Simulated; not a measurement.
## GeH₅: molecular dynamics (part 1 of 5)

- system: GeH₅, multiplicity 2
- method: UKS B3LYP/def2-SVP

It belongs to a series of runs on one base structure; here: dynamics from the highest image of the converged band. Figures and captions count atoms from 1; the log counts them from 0 in places.

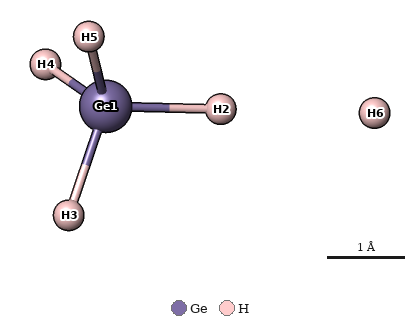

Figure 1. The structure as given in the input (ball-and-stick view, seen at a tilt; atoms are numbered from 1 in the order of the input). Sticks mark near contacts. Bond lengths as drawn: Ge–H 1.54 to 1.55 Å.

Input:
```yaml
crystal:
  periodic: [false, false, false]
  atoms:
    - { symbol: Ge, position_ang: [0.000172, 0.0, -0.10216] }
    - { symbol: H, position_ang: [-0.000669, 0.0, 1.443554] }
    - { symbol: H, position_ang: [1.453513, 0.0, -0.611974] }
    - { symbol: H, position_ang: [-0.726057, 1.258367, -0.613243] }
    - { symbol: H, position_ang: [-0.726057, -1.258367, -0.613243] }
    - { symbol: H, position_ang: [0.000695, 0.0, 3.508466] }
magnetization:
  spin_polarized: true
  initial_magnetization: 1
basis:
  gaussian: { orbitals: def2-SVP }
hamiltonian:
  xc: b3lyp
md:
  timestep: 0.5
  n_steps: 200
  ensemble: nve
  temperature: 300.0
  initial_velocities: maxwell_boltzmann
  seed: 5286
```

Command:
```bash
dft run input.yaml --threads 1 --pin off --max-ram 2048MiB --backend cpu --events-out ev --progress --plain --runs-dir out
```

Log:
```
Engine: dft, aarch64-unknown-linux-gnu
Functional definition: B3LYP
  parameter a0 = 0.2
  parameter ax = 0.72
  parameter ac = 0.81
  exchange = (1 - a0 - ax)*slater_x + ax*b88_x + a0*exact_x
  correlation = (1 - ac)*vwn_rpa_c + ac*lyp_c
617 factors; integrals over basis functions are off by at most 4.7e-4 eV
mean field evaluation 1: about -56590.4384 eV, gradient 1.2e1 eV
mean field evaluation 2: about -56590.7227 eV, gradient 9.8e0 eV
mean field evaluation 4: about -56590.8776 eV, gradient 2.3e-1 eV
mean field evaluation 8: about -56590.8799 eV, gradient 1.4e-3 eV
mean field -56590.87991198 eV, -2079.6764780891 hartree, gradient 1.7e-5 eV, S^2 0.750568; 0 other end points of the search recorded, 0 dependent functions left out
the calculation of the forces begins
reference -56590.88016378 eV, -2079.6764873426 hartree; 19, 18 occupied and 38, 39 virtual orbitals, 617 factors
md step     0: t =     0.00 fs  T =   300.0 K  F+E_penalty+E_count = -56590.87991198 eV  E_kin = 0.155112 eV  conserved = -56590.72479998 eV  (24 SCF iters)
these checks for a lower state are left out or cut short: starts, cluster_reference, orbital_swaps, neighbouring_geometries, increment
617 factors; integrals over basis functions are off by at most 4.5e-4 eV
mean field evaluation 16: about -56590.8752 eV, gradient 4.3e-1 eV
mean field -56590.87776685 eV, -2079.6763992572 hartree, gradient 2.1e-5 eV, S^2 0.750544; 0 other end points of the search recorded, 0 dependent functions left out
the calculation of the forces begins
reference -56590.87801859 eV, -2079.6764085082 hartree; 19, 18 occupied and 38, 39 virtual orbitals, 617 factors
md step     1: t =     0.50 fs  T =   295.9 K  F+E_penalty+E_count = -56590.87776685 eV  E_kin = 0.152979 eV  conserved = -56590.72478804 eV  (24 SCF iters)
[... from here on the SCF iterations and repeated set-up lines of each step are left out, up to the last step ...]
md step     2: t =     1.00 fs  T =   284.1 K  F+E_penalty+E_count = -56590.87161512 eV  E_kin = 0.146880 eV  conserved = -56590.72473476 eV  (24 SCF iters)
md step     3: t =     1.50 fs  T =   266.3 K  F+E_penalty+E_count = -56590.86232571 eV  E_kin = 0.137680 eV  conserved = -56590.72464560 eV  (24 SCF iters)
md step     4: t =     2.00 fs  T =   245.2 K  F+E_penalty+E_count = -56590.85132256 eV  E_kin = 0.126788 eV  conserved = -56590.72453448 eV  (23 SCF iters)
md step     5: t =     2.50 fs  T =   224.2 K  F+E_penalty+E_count = -56590.84036210 eV  E_kin = 0.115940 eV  conserved = -56590.72442215 eV  (21 SCF iters)
md step     6: t =     3.00 fs  T =   206.7 K  F+E_penalty+E_count = -56590.83120820 eV  E_kin = 0.106876 eV  conserved = -56590.72433200 eV  (20 SCF iters)
md step     7: t =     3.50 fs  T =   195.3 K  F+E_penalty+E_count = -56590.82527143 eV  E_kin = 0.100988 eV  conserved = -56590.72428380 eV  (21 SCF iters)
md step     8: t =     4.00 fs  T =   191.5 K  F+E_penalty+E_count = -56590.82330555 eV  E_kin = 0.099018 eV  conserved = -56590.72428800 eV  (20 SCF iters)
md step     9: t =     4.50 fs  T =   195.2 K  F+E_penalty+E_count = -56590.82524696 eV  E_kin = 0.100904 eV  conserved = -56590.72434260 eV  (21 SCF iters)
md step    10: t =     5.00 fs  T =   204.6 K  F+E_penalty+E_count = -56590.83024509 eV  E_kin = 0.105811 eV  conserved = -56590.72443379 eV  (21 SCF iters)
md step    11: t =     5.50 fs  T =   217.3 K  F+E_penalty+E_count = -56590.83687318 eV  E_kin = 0.112333 eV  conserved = -56590.72454027 eV  (22 SCF iters)
md step    12: t =     6.00 fs  T =   229.8 K  F+E_penalty+E_count = -56590.84345545 eV  E_kin = 0.118816 eV  conserved = -56590.72463933 eV  (23 SCF iters)
md step    13: t =     6.50 fs  T =   239.3 K  F+E_penalty+E_count = -56590.84841894 eV  E_kin = 0.123706 eV  conserved = -56590.72471252 eV  (25 SCF iters)
md step    14: t =     7.00 fs  T =   243.4 K  F+E_penalty+E_count = -56590.85058462 eV  E_kin = 0.125836 eV  conserved = -56590.72474889 eV  (25 SCF iters)
md step    15: t =     7.50 fs  T =   241.0 K  F+E_penalty+E_count = -56590.84934411 eV  E_kin = 0.124598 eV  conserved = -56590.72474583 eV  (25 SCF iters)
md step    16: t =     8.00 fs  T =   232.1 K  F+E_penalty+E_count = -56590.84470752 eV  E_kin = 0.120000 eV  conserved = -56590.72470774 eV  (25 SCF iters)
md step    17: t =     8.50 fs  T =   217.8 K  F+E_penalty+E_count = -56590.83724104 eV  E_kin = 0.112597 eV  conserved = -56590.72464421 eV  (25 SCF iters)
md step    18: t =     9.00 fs  T =   199.9 K  F+E_penalty+E_count = -56590.82792700 eV  E_kin = 0.103361 eV  conserved = -56590.72456579 eV  (23 SCF iters)
md step    19: t =     9.50 fs  T =   180.9 K  F+E_penalty+E_count = -56590.81799085 eV  E_kin = 0.093507 eV  conserved = -56590.72448412 eV  (23 SCF iters)
md step    20: t =    10.00 fs  T =   163.1 K  F+E_penalty+E_count = -56590.80871997 eV  E_kin = 0.084311 eV  conserved = -56590.72440929 eV  (24 SCF iters)
md step    21: t =    10.50 fs  T =   148.8 K  F+E_penalty+E_count = -56590.80130115 eV  E_kin = 0.076952 eV  conserved = -56590.72434943 eV  (22 SCF iters)
md step    22: t =    11.00 fs  T =   140.0 K  F+E_penalty+E_count = -56590.79668736 eV  E_kin = 0.072377 eV  conserved = -56590.72431045 eV  (22 SCF iters)
md step    23: t =    11.50 fs  T =   137.7 K  F+E_penalty+E_count = -56590.79549969 eV  E_kin = 0.071204 eV  conserved = -56590.72429619 eV  (21 SCF iters)
md step    24: t =    12.00 fs  T =   142.5 K  F+E_penalty+E_count = -56590.79796573 eV  E_kin = 0.073658 eV  conserved = -56590.72430804 eV  (21 SCF iters)
md step    25: t =    12.50 fs  T =   153.9 K  F+E_penalty+E_count = -56590.80389541 eV  E_kin = 0.079550 eV  conserved = -56590.72434527 eV  (22 SCF iters)
md step    26: t =    13.00 fs  T =   170.8 K  F+E_penalty+E_count = -56590.81269391 eV  E_kin = 0.088289 eV  conserved = -56590.72440488 eV  (22 SCF iters)
md step    27: t =    13.50 fs  T =   191.3 K  F+E_penalty+E_count = -56590.82341238 eV  E_kin = 0.098931 eV  conserved = -56590.72448139 eV  (22 SCF iters)
md step    28: t =    14.00 fs  T =   213.3 K  F+E_penalty+E_count = -56590.83483764 eV  E_kin = 0.110271 eV  conserved = -56590.72456712 eV  (24 SCF iters)
md step    29: t =    14.50 fs  T =   234.0 K  F+E_penalty+E_count = -56590.84561918 eV  E_kin = 0.120967 eV  conserved = -56590.72465217 eV  (24 SCF iters)
md step    30: t =    15.00 fs  T =   250.9 K  F+E_penalty+E_count = -56590.85442966 eV  E_kin = 0.129705 eV  conserved = -56590.72472487 eV  (25 SCF iters)
md step    31: t =    15.50 fs  T =   261.8 K  F+E_penalty+E_count = -56590.86014849 eV  E_kin = 0.135375 eV  conserved = -56590.72477369 eV  (25 SCF iters)
md step    32: t =    16.00 fs  T =   265.5 K  F+E_penalty+E_count = -56590.86204636 eV  E_kin = 0.137258 eV  conserved = -56590.72478831 eV  (25 SCF iters)
md step    33: t =    16.50 fs  T =   261.4 K  F+E_penalty+E_count = -56590.85994226 eV  E_kin = 0.135180 eV  conserved = -56590.72476249 eV  (24 SCF iters)
md step    34: t =    17.00 fs  T =   250.7 K  F+E_penalty+E_count = -56590.85429360 eV  E_kin = 0.129597 eV  conserved = -56590.72469673 eV  (23 SCF iters)
md step    35: t =    17.50 fs  T =   235.1 K  F+E_penalty+E_count = -56590.84618080 eV  E_kin = 0.121581 eV  conserved = -56590.72459971 eV  (24 SCF iters)
md step    36: t =    18.00 fs  T =   217.9 K  F+E_penalty+E_count = -56590.83716269 eV  E_kin = 0.112674 eV  conserved = -56590.72448848 eV  (24 SCF iters)
md step    37: t =    18.50 fs  T =   202.3 K  F+E_penalty+E_count = -56590.82900685 eV  E_kin = 0.104621 eV  conserved = -56590.72438545 eV  (22 SCF iters)
md step    38: t =    19.00 fs  T =   191.5 K  F+E_penalty+E_count = -56590.82333948 eV  E_kin = 0.099026 eV  conserved = -56590.72431329 eV  (22 SCF iters)
md step    39: t =    19.50 fs  T =   187.6 K  F+E_penalty+E_count = -56590.82129496 eV  E_kin = 0.097006 eV  conserved = -56590.72428872 eV  (21 SCF iters)
md step    40: t =    20.00 fs  T =   191.4 K  F+E_penalty+E_count = -56590.82325868 eV  E_kin = 0.098941 eV  conserved = -56590.72431750 eV  (21 SCF iters)
md step    41: t =    20.50 fs  T =   201.9 K  F+E_penalty+E_count = -56590.82877888 eV  E_kin = 0.104386 eV  conserved = -56590.72439261 eV  (21 SCF iters)
md step    42: t =    21.00 fs  T =   217.0 K  F+E_penalty+E_count = -56590.83667392 eV  E_kin = 0.112177 eV  conserved = -56590.72449653 eV  (24 SCF iters)
md step    43: t =    21.50 fs  T =   233.4 K  F+E_penalty+E_count = -56590.84530184 eV  E_kin = 0.120695 eV  conserved = -56590.72460641 eV  (22 SCF iters)
md step    44: t =    22.00 fs  T =   248.0 K  F+E_penalty+E_count = -56590.85291351 eV  E_kin = 0.128213 eV  conserved = -56590.72470030 eV  (23 SCF iters)
md step    45: t =    22.50 fs  T =   257.7 K  F+E_penalty+E_count = -56590.85799555 eV  E_kin = 0.133233 eV  conserved = -56590.72476222 eV  (24 SCF iters)
md step    46: t =    23.00 fs  T =   260.6 K  F+E_penalty+E_count = -56590.85952628 eV  E_kin = 0.134742 eV  conserved = -56590.72478425 eV  (23 SCF iters)
md step    47: t =    23.50 fs  T =   256.0 K  F+E_penalty+E_count = -56590.85710636 eV  E_kin = 0.132340 eV  conserved = -56590.72476669 eV  (24 SCF iters)
md step    48: t =    24.00 fs  T =   244.2 K  F+E_penalty+E_count = -56590.85096221 eV  E_kin = 0.126246 eV  conserved = -56590.72471624 eV  (24 SCF iters)
md step    49: t =    24.50 fs  T =   226.7 K  F+E_penalty+E_count = -56590.84184908 eV  E_kin = 0.117206 eV  conserved = -56590.72464320 eV  (24 SCF iters)
md step    50: t =    25.00 fs  T =   205.7 K  F+E_penalty+E_count = -56590.83089258 eV  E_kin = 0.106334 eV  conserved = -56590.72455903 eV  (22 SCF iters)
md step    51: t =    25.50 fs  T =   183.6 K  F+E_penalty+E_count = -56590.81940608 eV  E_kin = 0.094931 eV  conserved = -56590.72447504 eV  (22 SCF iters)
md step    52: t =    26.00 fs  T =   163.1 K  F+E_penalty+E_count = -56590.80871166 eV  E_kin = 0.084311 eV  conserved = -56590.72440083 eV  (21 SCF iters)
md step    53: t =    26.50 fs  T =   146.3 K  F+E_penalty+E_count = -56590.79998459 eV  E_kin = 0.075641 eV  conserved = -56590.72434385 eV  (21 SCF iters)
md step    54: t =    27.00 fs  T =   135.0 K  F+E_penalty+E_count = -56590.79413069 eV  E_kin = 0.069821 eV  conserved = -56590.72430934 eV  (22 SCF iters)
md step    55: t =    27.50 fs  T =   130.4 K  F+E_penalty+E_count = -56590.79170019 eV  E_kin = 0.067400 eV  conserved = -56590.72430016 eV  (22 SCF iters)
md step    56: t =    28.00 fs  T =   132.5 K  F+E_penalty+E_count = -56590.79283963 eV  E_kin = 0.068523 eV  conserved = -56590.72431693 eV  (21 SCF iters)
md step    57: t =    28.50 fs  T =   141.0 K  F+E_penalty+E_count = -56590.79728130 eV  E_kin = 0.072923 eV  conserved = -56590.72435803 eV  (22 SCF iters)
md step    58: t =    29.00 fs  T =   154.6 K  F+E_penalty+E_count = -56590.80437073 eV  E_kin = 0.079951 eV  conserved = -56590.72441952 eV  (23 SCF iters)
md step    59: t =    29.50 fs  T =   171.4 K  F+E_penalty+E_count = -56590.81313249 eV  E_kin = 0.088637 eV  conserved = -56590.72449510 eV  (24 SCF iters)
md step    60: t =    30.00 fs  T =   189.1 K  F+E_penalty+E_count = -56590.82237420 eV  E_kin = 0.097798 eV  conserved = -56590.72457613 eV  (24 SCF iters)
md step    61: t =    30.50 fs  T =   205.4 K  F+E_penalty+E_count = -56590.83082651 eV  E_kin = 0.106174 eV  conserved = -56590.72465202 eV  (24 SCF iters)
md step    62: t =    31.00 fs  T =   217.8 K  F+E_penalty+E_count = -56590.83731189 eV  E_kin = 0.112600 eV  conserved = -56590.72471150 eV  (23 SCF iters)
md step    63: t =    31.50 fs  T =   224.7 K  F+E_penalty+E_count = -56590.84092544 eV  E_kin = 0.116182 eV  conserved = -56590.72474334 eV  (24 SCF iters)
md step    64: t =    32.00 fs  T =   225.3 K  F+E_penalty+E_count = -56590.84120585 eV  E_kin = 0.116466 eV  conserved = -56590.72473962 eV  (25 SCF iters)
md step    65: t =    32.50 fs  T =   219.6 K  F+E_penalty+E_count = -56590.83825834 eV  E_kin = 0.113561 eV  conserved = -56590.72469712 eV  (24 SCF iters)
md step    66: t =    33.00 fs  T =   209.2 K  F+E_penalty+E_count = -56590.83279537 eV  E_kin = 0.108175 eV  conserved = -56590.72462005 eV  (23 SCF iters)
md step    67: t =    33.50 fs  T =   196.4 K  F+E_penalty+E_count = -56590.82606202 eV  E_kin = 0.101541 eV  conserved = -56590.72452080 eV  (23 SCF iters)
md step    68: t =    34.00 fs  T =   184.2 K  F+E_penalty+E_count = -56590.81963696 eV  E_kin = 0.095218 eV  conserved = -56590.72441868 eV  (23 SCF iters)
md step    69: t =    34.50 fs  T =   175.6 K  F+E_penalty+E_count = -56590.81513158 eV  E_kin = 0.090796 eV  conserved = -56590.72433556 eV  (22 SCF iters)
md step    70: t =    35.00 fs  T =   173.2 K  F+E_penalty+E_count = -56590.81384914 eV  E_kin = 0.089558 eV  conserved = -56590.72429087 eV  (22 SCF iters)
md step    71: t =    35.50 fs  T =   178.3 K  F+E_penalty+E_count = -56590.81648605 eV  E_kin = 0.092190 eV  conserved = -56590.72429597 eV  (22 SCF iters)
md step    72: t =    36.00 fs  T =   190.7 K  F+E_penalty+E_count = -56590.82295902 eV  E_kin = 0.098608 eV  conserved = -56590.72435067 eV  (21 SCF iters)
md step    73: t =    36.50 fs  T =   208.8 K  F+E_penalty+E_count = -56590.83240883 eV  E_kin = 0.107966 eV  conserved = -56590.72444331 eV  (21 SCF iters)
md step    74: t =    37.00 fs  T =   229.8 K  F+E_penalty+E_count = -56590.84338068 eV  E_kin = 0.118827 eV  conserved = -56590.72455415 eV  (22 SCF iters)
md step    75: t =    37.50 fs  T =   250.4 K  F+E_penalty+E_count = -56590.85412946 eV  E_kin = 0.129469 eV  conserved = -56590.72466066 eV  (21 SCF iters)
md step    76: t =    38.00 fs  T =   267.3 K  F+E_penalty+E_count = -56590.86296927 eV  E_kin = 0.138225 eV  conserved = -56590.72474475 eV  (24 SCF iters)
md step    77: t =    38.50 fs  T =   278.1 K  F+E_penalty+E_count = -56590.86857370 eV  E_kin = 0.143783 eV  conserved = -56590.72479113 eV  (24 SCF iters)
md step    78: t =    39.00 fs  T =   281.2 K  F+E_penalty+E_count = -56590.87018701 eV  E_kin = 0.145390 eV  conserved = -56590.72479655 eV  (24 SCF iters)
md step    79: t =    39.50 fs  T =   276.4 K  F+E_penalty+E_count = -56590.86769607 eV  E_kin = 0.142932 eV  conserved = -56590.72476411 eV  (24 SCF iters)
md step    80: t =    40.00 fs  T =   264.8 K  F+E_penalty+E_count = -56590.86159001 eV  E_kin = 0.136888 eV  conserved = -56590.72470198 eV  (24 SCF iters)
md step    81: t =    40.50 fs  T =   248.0 K  F+E_penalty+E_count = -56590.85283314 eV  E_kin = 0.128211 eV  conserved = -56590.72462188 eV  (22 SCF iters)
md step    82: t =    41.00 fs  T =   228.5 K  F+E_penalty+E_count = -56590.84268629 eV  E_kin = 0.118151 eV  conserved = -56590.72453555 eV  (22 SCF iters)
md step    83: t =    41.50 fs  T =   209.0 K  F+E_penalty+E_count = -56590.83251648 eV  E_kin = 0.108062 eV  conserved = -56590.72445432 eV  (21 SCF iters)
md step    84: t =    42.00 fs  T =   191.9 K  F+E_penalty+E_count = -56590.82361656 eV  E_kin = 0.099229 eV  conserved = -56590.72438747 eV  (22 SCF iters)
md step    85: t =    42.50 fs  T =   179.3 K  F+E_penalty+E_count = -56590.81705446 eV  E_kin = 0.092713 eV  conserved = -56590.72434190 eV  (23 SCF iters)
md step    86: t =    43.00 fs  T =   172.6 K  F+E_penalty+E_count = -56590.81355991 eV  E_kin = 0.089238 eV  conserved = -56590.72432191 eV  (22 SCF iters)
md step    87: t =    43.50 fs  T =   172.4 K  F+E_penalty+E_count = -56590.81345305 eV  E_kin = 0.089124 eV  conserved = -56590.72432930 eV  (21 SCF iters)
md step    88: t =    44.00 fs  T =   178.4 K  F+E_penalty+E_count = -56590.81661543 eV  E_kin = 0.092252 eV  conserved = -56590.72436323 eV  (22 SCF iters)
md step    89: t =    44.50 fs  T =   189.7 K  F+E_penalty+E_count = -56590.82250411 eV  E_kin = 0.098084 eV  conserved = -56590.72442027 eV  (22 SCF iters)
md step    90: t =    45.00 fs  T =   204.5 K  F+E_penalty+E_count = -56590.83020842 eV  E_kin = 0.105714 eV  conserved = -56590.72449440 eV  (22 SCF iters)
md step    91: t =    45.50 fs  T =   220.4 K  F+E_penalty+E_count = -56590.83854886 eV  E_kin = 0.113972 eV  conserved = -56590.72457720 eV  (22 SCF iters)
md step    92: t =    46.00 fs  T =   235.1 K  F+E_penalty+E_count = -56590.84621535 eV  E_kin = 0.121557 eV  conserved = -56590.72465807 eV  (21 SCF iters)
md step    93: t =    46.50 fs  T =   246.0 K  F+E_penalty+E_count = -56590.85193845 eV  E_kin = 0.127214 eV  conserved = -56590.72472488 eV  (22 SCF iters)
md step    94: t =    47.00 fs  T =   251.3 K  F+E_penalty+E_count = -56590.85468050 eV  E_kin = 0.129915 eV  conserved = -56590.72476597 eV  (23 SCF iters)
md step    95: t =    47.50 fs  T =   249.6 K  F+E_penalty+E_count = -56590.85382219 eV  E_kin = 0.129051 eV  conserved = -56590.72477145 eV  (24 SCF iters)
md step    96: t =    48.00 fs  T =   240.9 K  F+E_penalty+E_count = -56590.84931390 eV  E_kin = 0.124578 eV  conserved = -56590.72473598 eV  (24 SCF iters)
md step    97: t =    48.50 fs  T =   226.5 K  F+E_penalty+E_count = -56590.84175209 eV  E_kin = 0.117091 eV  conserved = -56590.72466140 eV  (22 SCF iters)
md step    98: t =    49.00 fs  T =   208.5 K  F+E_penalty+E_count = -56590.83234359 eV  E_kin = 0.107786 eV  conserved = -56590.72455797 eV  (22 SCF iters)
md step    99: t =    49.50 fs  T =   190.1 K  F+E_penalty+E_count = -56590.82273829 eV  E_kin = 0.098294 eV  conserved = -56590.72444391 eV  (21 SCF iters)
md step   100: t =    50.00 fs  T =   174.8 K  F+E_penalty+E_count = -56590.81474057 eV  E_kin = 0.090398 eV  conserved = -56590.72434222 eV  (20 SCF iters)
md step   101: t =    50.50 fs  T =   165.7 K  F+E_penalty+E_count = -56590.80995013 eV  E_kin = 0.085675 eV  conserved = -56590.72427547 eV  (21 SCF iters)
md step   102: t =    51.00 fs  T =   164.7 K  F+E_penalty+E_count = -56590.80941462 eV  E_kin = 0.085155 eV  conserved = -56590.72425924 eV  (21 SCF iters)
md step   103: t =    51.50 fs  T =   172.3 K  F+E_penalty+E_count = -56590.81338904 eV  E_kin = 0.089091 eV  conserved = -56590.72429765 eV  (21 SCF iters)
md step   104: t =    52.00 fs  T =   187.4 K  F+E_penalty+E_count = -56590.82127227 eV  E_kin = 0.096890 eV  conserved = -56590.72438195 eV  (21 SCF iters)
md step   105: t =    52.50 fs  T =   207.4 K  F+E_penalty+E_count = -56590.83174112 eV  E_kin = 0.107248 eV  conserved = -56590.72449305 eV  (21 SCF iters)
md step   106: t =    53.00 fs  T =   229.1 K  F+E_penalty+E_count = -56590.84304336 eV  E_kin = 0.118436 eV  conserved = -56590.72460714 eV  (21 SCF iters)
md step   107: t =    53.50 fs  T =   248.8 K  F+E_penalty+E_count = -56590.85336579 eV  E_kin = 0.128664 eV  conserved = -56590.72470210 eV  (23 SCF iters)
md step   108: t =    54.00 fs  T =   263.8 K  F+E_penalty+E_count = -56590.86118142 eV  E_kin = 0.136419 eV  conserved = -56590.72476209 eV  (23 SCF iters)
md step   109: t =    54.50 fs  T =   272.2 K  F+E_penalty+E_count = -56590.86550044 eV  E_kin = 0.140720 eV  conserved = -56590.72478029 eV  (23 SCF iters)
md step   110: t =    55.00 fs  T =   273.1 K  F+E_penalty+E_count = -56590.86598633 eV  E_kin = 0.141228 eV  conserved = -56590.72475829 eV  (23 SCF iters)
md step   111: t =    55.50 fs  T =   267.4 K  F+E_penalty+E_count = -56590.86293976 eV  E_kin = 0.138236 eV  conserved = -56590.72470379 eV  (23 SCF iters)
md step   112: t =    56.00 fs  T =   256.4 K  F+E_penalty+E_count = -56590.85718128 eV  E_kin = 0.132553 eV  conserved = -56590.72462861 eV  (22 SCF iters)
md step   113: t =    56.50 fs  T =   242.4 K  F+E_penalty+E_count = -56590.84987193 eV  E_kin = 0.125327 eV  conserved = -56590.72454515 eV  (21 SCF iters)
md step   114: t =    57.00 fs  T =   227.9 K  F+E_penalty+E_count = -56590.84231512 eV  E_kin = 0.117850 eV  conserved = -56590.72446534 eV  (21 SCF iters)
```

The B3LYP/def2-SVP dynamics run behind this (6 atoms in its input) took 6.1 min of wall time on one thread of Arm Neoverse V1, with a peak memory of 0.12 GiB. The host was shared, and the program was a development build.
